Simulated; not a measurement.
## How many bands does the GW gap of MoSSe/MoSSe (bilayer of trigonal-prismatic sheets) need?

Wanted: a G0W0 gap for MoSSe/MoSSe (bilayer of trigonal-prismatic sheets) that is converged in bands and cutoff, or an estimate of the limit.

Method: G0W0 on PBE, plane waves, PAW; PAW set soft_1.

## Step 1: Set-up

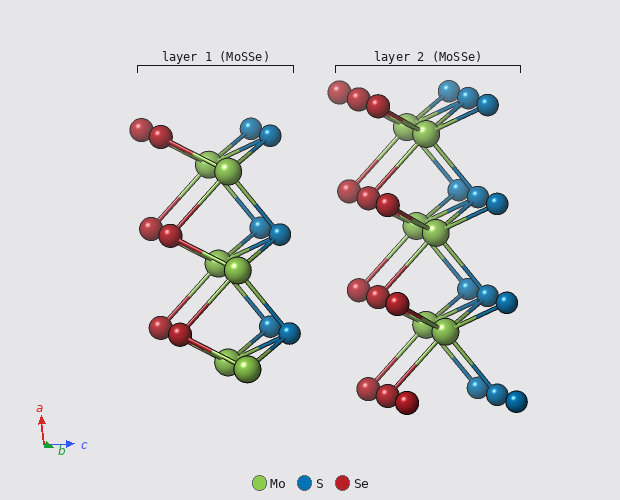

The cell as given, from the side, with the c axis across the page (molybdenum green, sulfur blue, selenium red). 3×2×1 cells are drawn. Bonds to atoms that aren't drawn are left out. Some periodic images of atoms are drawn too.

The cell holds 6 atoms: 2 Mo, 2 S and 2 Se. Cell: a = 3.217 Å, b = 3.217 Å, c = 42.000 Å, α = 90.0°, β = 90.0°, γ = 120.0°. Regions: layer 1 (MoSSe), 3 atoms (1 Mo, 1 S and 1 Se); layer 2 (MoSSe), 3 atoms (1 Mo, 1 S and 1 Se). Vacuum lies along c.

The structure was relaxed with PBE-D3(BJ). The runs that relaxed it are not among those shown. The Coulomb interaction is cut off across the vacuum.

## Step 2: 224 empty bands, screening to 41 eV

G0W0 replaces the xc potential by the self-energy, built once from these orbitals. Only a window of levels is corrected, while the sums run over the empty bands that the input names. This step takes PAW set soft_1 files.

input.yaml reads:

```yaml
crystal:
  lattice:
    - [3.2167932101, 0.0, 0.0]
    - [-1.6083966051, 2.7858246387, 0.0]
    - [0.0, 0.0, 42.0]
  atoms:
    - { symbol: Mo, position: [0.3333333333, 0.6666666667, 0.4289612056] }
    - { symbol: S, position: [0.6666666667, 0.3333333333, 0.4653944444] }
    - { symbol: Se, position: [0.6666666667, 0.3333333333, 0.3882719404] }
    - { symbol: Mo, position: [0.6666666667, 0.3333333333, 0.5752284647] }
    - { symbol: S, position: [0.0, 0.0, 0.6117280596] }
    - { symbol: Se, position: [0.0, 0.0, 0.5345905573] }
  periodic: [true, true, false]
kpoints:
  mp_grid: { grid: [6, 6, 1] }
hamiltonian:
  xc: pbe
  pseudopotentials: { kind: paw, paw: { folder: soft_1 } }
scf:
  occupations: { method: fixed }
gw:
  n_empty_bands: 224
  ecut_chi: 41
  qp_bands: [v2, c2]
  qp_kpoints: band_edges
  screening: { model: contour_deformation }
```

On the command line:

```console
$ dft run input.yaml --threads 4 --pin off --max-ram 17510MiB --backend cpu --events-out ev --progress --plain --runs-dir out
```

Numbers of over 12 decimals in the logs are rounded to 6 here.

The log of the run:

```text
Engine: dft, x86_64-unknown-linux-gnu
Pseudopotentials: kind: paw
Pseudopotential: Mo, paw, valence charge 14, recommended cutoff 420 eV (normal), soft_1/Mo.paw
Pseudopotential: S, paw, valence charge 6, recommended cutoff 420 eV (normal), soft_1/S.paw
Pseudopotential: Se, paw, valence charge 16, recommended cutoff 420 eV (normal), soft_1/Se.paw
Functional definition: PBE
  parameter kappa = 0.804
  parameter beta = 0.066725
  exchange = pbe_x(kappa = kappa, mu = beta*pi^2/3)
  correlation = pbe_c(beta = beta)
Crystal: 6 atoms, lattice volume = 376.380 Å³
Basis set: ecut = 420 eV, 7473 PW (Γ)
Bands: 44, of which v1, the nominal top of the filled ones, is band 36 counted from 1 (35 counted from 0)
Symmetry: 6 space group operations
Space group: P3m1 (ITA 156), of the structure as read, at distance tolerance 7.2e-5 Å
k-points: 7 of 36 (time reversal used)
Non-local potential: Mo, projectors of the file, l = 0: 3, l = 1: 2, l = 2: 2, l = 3: 1
Non-local potential: S, projectors of the file, l = 0: 2, l = 1: 2, l = 2: 1
Non-local potential: Se, projectors of the file, l = 0: 2, l = 1: 2, l = 2: 3, l = 3: 1
PAW form: soft (Blöchl's): semilocal exchange-correlation on the pseudo side does not see the compensation charge
PAW one-centre angular grid: Mo, 590 points (default); XC on 64 Gauss nodes
PAW one-centre angular grid: S, 110 points (default); XC on 64 Gauss nodes
PAW one-centre angular grid: Se, 590 points (default); XC on 64 Gauss nodes
Initial density: superposition of atomic densities (neutral atoms: chi_scale 0, normalization atom)
Initial wavefunctions: pseudopotential atomic-orbital guess
Functional: x = pbe(κ = 0.804, μ = 0.219515), c = pbe(β = 0.066725)
SCF iter   1: F=—  HF=-22661.403628 eV  |F-HF|=—  |Δ(HF+E_count)|=         —  Δρ=4.30e-2  dr2=1.08e1  ethr=3.10e-3  ⟨swp⟩=7.1  Hψ=1510  notcnv=0  defer=37
preconditioner: auto → Resta (q_TF=auto, 2.071 Å⁻¹)  ε∞=2.7  [insulator: Δε(μ)=1.113 eV  Ē_g=8.712 eV  n_scr=26 (ndim 8)  ℏωp=11.5 eV  f_vac=0.688  ε∞_Penn≈2.7  vacuum switching on, ρ_ref=5.5e-3 e/Å³]
SCF iter   2: F=—  HF=-22660.149635 eV  |F-HF|=—  |Δ(HF+E_count)|=    1.25e0  Δρ=2.71e-2  dr2=9.02e0  ethr=3.10e-3  ⟨swp⟩=4.7  Hψ=869  notcnv=0  defer=41
SCF iter   3: F=—  HF=-22659.070001 eV  |F-HF|=—  |Δ(HF+E_count)|=    1.08e0  Δρ=1.17e-2  dr2=4.67e-1  ethr=3.10e-3  ⟨swp⟩=4.6  Hψ=646  notcnv=0  defer=40
SCF iter   4: F=—  HF=-22658.985177 eV  |F-HF|=—  |Δ(HF+E_count)|=   8.48e-2  Δρ=2.61e-3  dr2=5.51e-2  ethr=6.49e-4  ⟨swp⟩=3.1  Hψ=548  notcnv=0  defer=41
SCF iter   5: F=—  HF=-22658.994643 eV  |F-HF|=—  |Δ(HF+E_count)|=   9.47e-3  Δρ=2.21e-3  dr2=1.15e-1  ethr=7.65e-5  ⟨swp⟩=4.1  Hψ=629  notcnv=0  defer=42
SCF iter   6: F=—  HF=-22658.984549 eV  |F-HF|=—  |Δ(HF+E_count)|=   1.01e-2  Δρ=6.73e-4  dr2=1.78e-3  ethr=7.65e-5  ⟨swp⟩=3.0  Hψ=455  notcnv=0  defer=42
SCF iter   7: F=—  HF=-22658.985203 eV  |F-HF|=—  |Δ(HF+E_count)|=   6.55e-4  Δρ=5.62e-4  dr2=4.83e-3  ethr=2.47e-6  ⟨swp⟩=3.1  Hψ=711  notcnv=0  defer=42
SCF iter   8: F=—  HF=-22658.984740 eV  |F-HF|=—  |Δ(HF+E_count)|=   4.63e-4  Δρ=1.69e-4  dr2=3.36e-4  ethr=2.47e-6  ⟨swp⟩=3.0  Hψ=495  notcnv=0  defer=42
SCF iter   9: F=—  HF=-22658.984729 eV  |F-HF|=—  |Δ(HF+E_count)|=   1.15e-5  Δρ=1.16e-4  dr2=4.06e-4  ethr=4.66e-7  ⟨swp⟩=3.3  Hψ=607  notcnv=0  defer=41
SCF iter  10: F=—  HF=-22658.984708 eV  |F-HF|=—  |Δ(HF+E_count)|=   2.12e-5  Δρ=4.76e-5  dr2=2.58e-5  ethr=4.66e-7  ⟨swp⟩=3.0  Hψ=446  notcnv=0  defer=41
SCF iter  11: F=—  HF=-22658.984703 eV  |F-HF|=—  |Δ(HF+E_count)|=   4.61e-6  Δρ=1.81e-5  dr2=2.11e-6  ethr=3.59e-8  ⟨swp⟩=3.1  Hψ=608  notcnv=0  defer=37
SCF iter  12: F=—  HF=-22658.984704 eV  |F-HF|=—  |Δ(HF+E_count)|=   5.68e-7  Δρ=6.01e-6  dr2=2.57e-7  ethr=2.93e-9  ⟨swp⟩=3.0  Hψ=623  notcnv=0  defer=36
SCF iter  13: F=—  HF=-22658.984704 eV  |F-HF|=—  |Δ(HF+E_count)|=   9.94e-8  Δρ=3.96e-6  dr2=1.62e-7  ethr=1.39e-10  ⟨swp⟩=19.6  Hψ=1919  notcnv=0
SCF iter  14: F=-22658.984704 eV  HF=-22658.984704 eV  |F-HF|=9.46e-10  |Δ(HF+E_count)|=   1.02e-8  Δρ=8.35e-7  dr2=3.44e-9  ethr=1.39e-10  ⟨swp⟩=1.9  Hψ=726  notcnv=0
SCF 1 converged in 14 iterations: F = -22658.984704 eV  dr2 = 3.44e-9
  greatest PAW one-centre occupation: 1.000 electrons in one spin orbital (limit 2), on the Se atom at site 5 (counted from 0), in its partial waves of l = 2
NSCF: frozen V_eff on 7 k-points
G₀W₀ screening: q 1/7
[... further progress lines ...]
SCF converged after 14 iterations
Free energy (F): -22658.984704 eV
Harris-Foulkes:  -22658.984704 eV  (|F-HF|=9.46e-10)
Internal energy: -22658.984704 eV  (E = F + TS)
E sigma→0 (E₀):  -22658.984704 eV
Fermi energy:    -5.102128 eV
--- Per-component energies (eV) ---
  E_band       = -2194.562623
  E_kinetic    = 1279.767410
  E_local      = -357126.547202  (includes V_loc(G=0)·N_el)
  E_nonlocal   = -343.160065
  E_hartree    = 177748.628954
  E_xc         = -702.128173
  E_vxc        = -787.923477  (∫ρ·V_xc dr)
  E_paw        = -11900.371423  (= ΣΔE_a)
  E_vpaw       = -713.954229  (= ΣTr[D̂ρ^β])
  E_aug_tail   = -0.000646  (compensation charges beyond the density's cutoff)
  E_ewald      = 168384.826440
  E_smearing   = -0.000000  (= −TS)
  E_closure    = -0.000000  (closes the sum)
  Σ components = -22658.984704   (vs F -22658.984704, Δ=0.00e0)
--- Band table (eV; the first three rows and the last of 7) ---
  k-point 0: bands = [... 32 lower, -6.5013, -6.5013, -5.7377, -5.1021, -3.0573, -3.0573, -2.6830, -2.6830, ... 4 higher]
  k-point 1: bands = [... 32 lower, -6.8750, -6.5914, -5.9231, -5.6165, -3.7377, -3.3166, -3.2202, -2.8672, ... 4 higher]
  k-point 2: bands = [... 32 lower, -6.9488, -6.7053, -6.3950, -6.2800, -3.8294, -3.7197, -3.2189, -3.1542, ... 4 higher]
  k-point 6: bands = [... 32 lower, -7.8896, -7.5414, -5.8946, -5.3512, -4.2352, -3.6770, -3.1481, -2.5795, ... 4 higher]
--- G₀W₀: contour deformation, 7 samples at zero and on the imaginary axis and 1 off it, 36 q-points, 224 empty bands' worth ---
  eigenvalues of the whole cell's RPA ε∞ on this k-mesh (on a slab, of 1 + 4πα/V) = 1.2522, 5.6320, 5.6320; static W/v taken at q = 0 is 0.338354
  gw.qp_kpoints: band_edges: 7 of 7 stored k-points solved, in 1 pass; an edge of the gap read off the rows below is read off those points alone
    ik  band        ε_KS         Σx   Σc(E_QP)       V_xc       Z   E_QP_lin       E_QP  E_QP is
     0    35     -5.7377   -18.3632     1.5176   -17.0889  0.7294    -5.4957    -5.4944  root
     0    36     -5.1021   -19.2814     1.0750   -18.6149  0.7346    -4.6962    -4.6936  root
     0    37     -3.0573   -13.8606    -3.6728   -18.4731  0.7301    -2.0866    -2.1176  root
     0    38     -3.0573   -13.8606    -3.6728   -18.4731  0.7301    -2.0866    -2.1176  root
     1    35     -5.9231   -18.6806     1.7479   -17.1658  0.7360    -5.6910    -5.6898  root
     1    36     -5.6165   -19.1563     1.4133   -18.0901  0.7256    -5.2718    -5.2694  root
     1    37     -3.7377   -13.4398    -3.4374   -17.7125  0.7373    -2.8786    -2.9024  root
     1    38     -3.3166   -14.0018    -3.7112   -18.6318  0.7366    -2.3705    -2.3979  root
     2    35     -6.3950   -19.2666     2.1273   -17.3532  0.7315    -6.1822    -6.1811  root
     2    36     -6.2800   -18.6555     1.7118   -17.1979  0.7186    -6.0275    -6.0258  root
     2    37     -3.8294   -14.2096    -3.6917   -18.7940  0.7283    -2.9093    -2.9367  root
     2    38     -3.7197   -15.3651    -3.6705   -20.0279  0.7231    -2.6922    -2.7274  root
     3    35     -6.0416   -18.5095     2.1265   -16.5180  0.7414    -5.9071    -5.9067  root
     3    36     -5.9854   -17.9045     1.6317   -16.4304  0.7326    -5.8284    -5.8278  root
     3    37     -3.7182   -16.6209    -4.0358   -21.7684  0.7146    -2.5586    -2.6065  root
     3    38     -3.3145   -15.4652    -4.2485   -20.7108  0.7112    -2.2660    -2.3172  root
     4    35     -6.4768   -19.0879     1.9773   -17.3448  0.7290    -6.2439    -6.2426  root
     4    36     -5.9500   -19.3836     1.7751   -17.9132  0.7234    -5.6475    -5.6454  root
     4    37     -4.2006   -13.6736    -3.3000   -17.7929  0.7388    -3.3602    -3.3813  root
     4    38     -3.6901   -14.2411    -3.5556   -18.6953  0.7335    -2.7660    -2.7914  root
     5    35     -6.2780   -19.0847     1.3557   -18.0783  0.7294    -5.9312    -5.9288  root
     5    36     -5.7421   -19.0048     1.3464   -18.0031  0.7285    -5.3998    -5.3974  root
     5    37     -3.8656   -15.1185    -3.5791   -19.6389  0.7253    -2.8941    -2.9243  root
     5    38     -3.3277   -15.6759    -3.9746   -20.6671  0.7158    -2.2705    -2.3111  root
     6    35     -5.8946   -19.1296     0.8636   -18.6990  0.7297    -5.4649    -5.4616  root
     6    36     -5.3512   -19.0929     0.8674   -18.6564  0.7294    -4.9233    -4.9202  root
     6    37     -4.2352   -16.0346    -3.4069   -20.4572  0.7257    -3.1895    -3.2194  root
     6    38     -3.6770   -16.0256    -3.4215   -20.4692  0.7250    -2.6224    -2.6548  root
```

The job ended after 2.6 min (4 threads of Intel Xeon Platinum 8375C at 2.90GHz (Ice Lake), shared host; peak memory 2.6 GiB; 8.2 min of CPU time).

Numbers from this step:

```
bands summed                                 : 260
plane waves in the screening matrix          : 229
q-points in the mesh                         : 36
G0W0 gap on the mesh                         : 1.312 eV
k of the valence top                         : 0, 0, 0
k of the conduction bottom                   : 0.1667, 0.1667, 0
starting gap on the mesh                     : 0.8670 eV
Z at the valence top                         : 0.7346
Z at the conduction bottom                   : 0.7388
least direct G0W0 gap on the computed points : 1.701 eV
```

The gap on the mesh goes from 0.87 eV to 1.31 eV, a correction of +0.45 eV, though a band edge has moved to another state.

## Step 3: 555 empty bands, screening to 75 eV

Bands and screening cutoff are moved together, since each hides the error of the other.

Changes to input.yaml since step 2:

```diff
@@ -20,5 +20,6 @@
   occupations: { method: fixed }
+  convergence: { dr2_threshold: 1.0e-10 }
 gw:
-  n_empty_bands: 224
-  ecut_chi: 41
+  n_empty_bands: 555
+  ecut_chi: 75.0
   qp_bands: [v2, c2]
```

The log of the run:

```text
[...]
Crystal: 6 atoms, lattice volume = 376.380 Å³
Basis set: ecut = 420 eV, 7473 PW (Γ)
Bands: 44, of which v1, the nominal top of the filled ones, is band 36 counted from 1 (35 counted from 0)
[... 1 set-up line as in the run before ...]
[...]
k-points: 7 of 36 (time reversal used)
[...]
SCF iter   1: F=—  HF=-22661.403628 eV  |F-HF|=—  |Δ(HF+E_count)|=         —  Δρ=4.30e-2  dr2=1.08e1  ethr=3.10e-3  ⟨swp⟩=7.1  Hψ=1510  notcnv=0  defer=37
[...]
SCF iter  17: F=-22658.984704 eV  HF=-22658.984704 eV  |F-HF|=1.75e-10  |Δ(HF+E_count)|=  7.28e-11  Δρ=5.63e-8  dr2=7.06e-11  ethr=1.00e-12  ⟨swp⟩=2.7  Hψ=609  notcnv=0
SCF 1 converged in 17 iterations: F = -22658.984704 eV  dr2 = 7.06e-11
[...]
NSCF: frozen V_eff on 7 k-points
G₀W₀ screening: q 1/7
[... further progress lines ...]
SCF converged after 17 iterations
Free energy (F): -22658.984704 eV
[...]
Internal energy: -22658.984704 eV  (E = F + TS)
E sigma→0 (E₀):  -22658.984704 eV
Fermi energy:    -5.102030 eV
[...]
--- Band table (eV; the first three rows and the last of 7) ---
  k-point 0: bands = [... 32 lower, -6.5011, -6.5011, -5.7376, -5.1020, -3.0572, -3.0572, -2.6830, -2.6830, ... 4 higher]
  k-point 1: bands = [... 32 lower, -6.8749, -6.5913, -5.9230, -5.6164, -3.7376, -3.3166, -3.2201, -2.8671, ... 4 higher]
  k-point 2: bands = [... 32 lower, -6.9487, -6.7052, -6.3949, -6.2799, -3.8294, -3.7196, -3.2188, -3.1541, ... 4 higher]
  k-point 6: bands = [... 32 lower, -7.8895, -7.5413, -5.8945, -5.3511, -4.2351, -3.6768, -3.1480, -2.5794, ... 4 higher]
[...]
0    35     -5.7376   -18.3632     1.2186   -17.0889  0.7225    -5.7933    -5.7933  root
     0    36     -5.1020   -19.2814     0.7322   -18.6149  0.7269    -5.0364    -5.0363  root
     0    37     -3.0572   -13.8606    -4.0067   -18.4731  0.7221    -2.4401    -2.4515  root
     0    38     -3.0572   -13.8606    -4.0067   -18.4731  0.7221    -2.4401    -2.4515  root
     1    35     -5.9230   -18.6806     1.4294   -17.1658  0.7287    -6.0085    -6.0082  root
     1    36     -5.6164   -19.1563     1.0992   -18.0901  0.7183    -5.5833    -5.5833  root
     1    37     -3.7376   -13.4398    -3.7404   -17.7125  0.7306    -3.1968    -3.2053  root
     1    38     -3.3166   -14.0018    -4.0266   -18.6318  0.7294    -2.7027    -2.7131  root
[...]
6    35     -5.8945   -19.1296     0.5436   -18.6990  0.7231    -5.7818    -5.7816  root
     6    36     -5.3511   -19.0929     0.5454   -18.6564  0.7227    -5.2424    -5.2421  root
     6    37     -4.2351   -16.0346    -3.7493   -20.4572  0.7177    -3.5491    -3.5618  root
     6    38     -3.6768   -16.0256    -3.7650   -20.4692  0.7170    -2.9858    -2.9983  root
```

The job ended after 7.8 min (4 threads; peak memory 6.9 GiB).

Numbers from this step:

| Quantity | Value |
| --- | --- |
| bands summed | 591 |
| plane waves in the screening matrix | 539 |
| q-points in the mesh | 36 |
| G0W0 gap on the mesh | 1.363 eV |
| k of the valence top | 0, 0, 0 |
| k of the conduction bottom | 0.1667, 0.1667, 0 |
| starting gap on the mesh | 0.8669 eV |
| Z at the valence top | 0.7269 |
| Z at the conduction bottom | 0.7323 |
| least direct G0W0 gap on the computed points | 1.680 eV |

Against the run with 6×6×1 mesh, 224 empty bands, screening to 41 eV, PAW set soft_1 files, the gap moves by +0.05 eV.

## Step 4: Side by side

Times are wall times on 4 threads of Intel Xeon Platinum 8375C at 2.90GHz (Ice Lake), shared host, good to a factor of about two.

```
 mesh           files            frequency  bands summed  cutoff (eV)  start (eV)  G0W0 (eV)     time  host memory (GiB)
6×6×1  PAW set soft_1  contour deformation           260           41       0.867      1.312  2.6 min                2.6
6×6×1  PAW set soft_1  contour deformation           591           75       0.867      1.363  7.8 min                6.9
```

How the two edges are built up, in eV (the quasiparticle level is the starting level plus Σx plus Σc less Vxc):

```
      run               edge  start      Σx     Σc     Vxc     Z     QP
260 bands        valence top  -5.10  -19.28   1.07  -18.61  0.73  -4.69
260 bands  conduction bottom  -4.20  -13.67  -3.30  -17.79  0.74  -3.38
591 bands        valence top  -5.10  -19.28   0.73  -18.61  0.73  -5.04
591 bands  conduction bottom  -4.20  -13.67  -3.59  -17.79  0.73  -3.67
```

 Where G0W0 reorders the edges (260 bands and 591 bands), the two states listed lie further apart at the start than the starting gap.

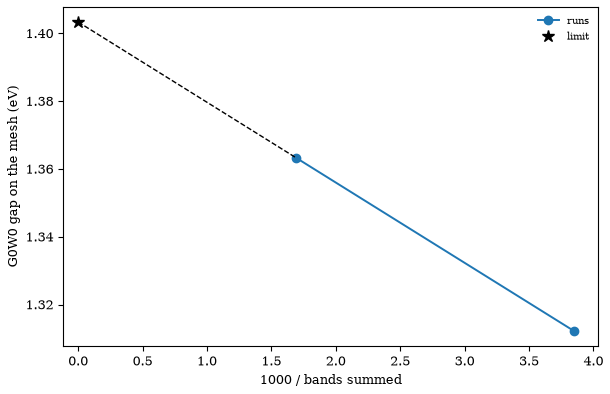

The gap against one over the number of bands; the dashed line carries the two highest rungs to the limit.

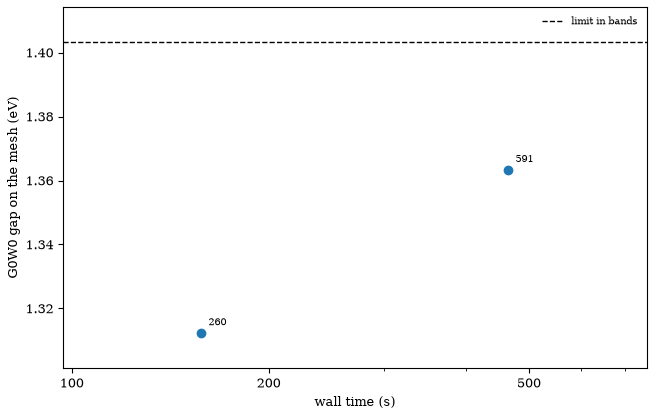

Result against wall time.

## Step 5: What came out

* 260 bands, 41 eV: 1.312 eV
* 591 bands, 75 eV: 1.363 eV
* estimated limit in bands and cutoff: 1.40 eV
* mesh and start: 6×6×1, PBE

A line in one over the bands through the two rungs gives 1.40 eV, +0.04 eV from the top rung; with two points alone it is an unchecked estimate. The rungs stand 0.09 eV (260 bands) and 0.04 eV (591 bands) from it. From 260 to 591 bands the gap moves by +0.05 eV while the time grows 2.9-fold. Σc changes by −0.34 eV at the valence top and −0.29 eV at the conduction bottom, so the levels themselves move more than the gap between them. The mesh in the plane is coarse for a sheet; gap and any exciton binding can still move on denser ones. The many-body steps are scalar-relativistic: spin-orbit coupling is not in them.

[Paths, hosts, dates, memory and timing lines, banners, echoed tables and standing remarks are left out of the program output.]

[Logs are printed without paths, hosts, clocks, repeated set-up lines and the standing remarks that a program may print on its own settings, such as how far it seeks lower states.]

[Runs of the session that timed out or met a known fault of the program may be left out.]

[Cells called generated may have been cut or substituted from an entry of the Crystallography Open Database or the Materials Project.]

[Hosts, paths, dates, database ids (printed as entryN), source tags and the programs' standing remarks are cut or masked in the printed files.]
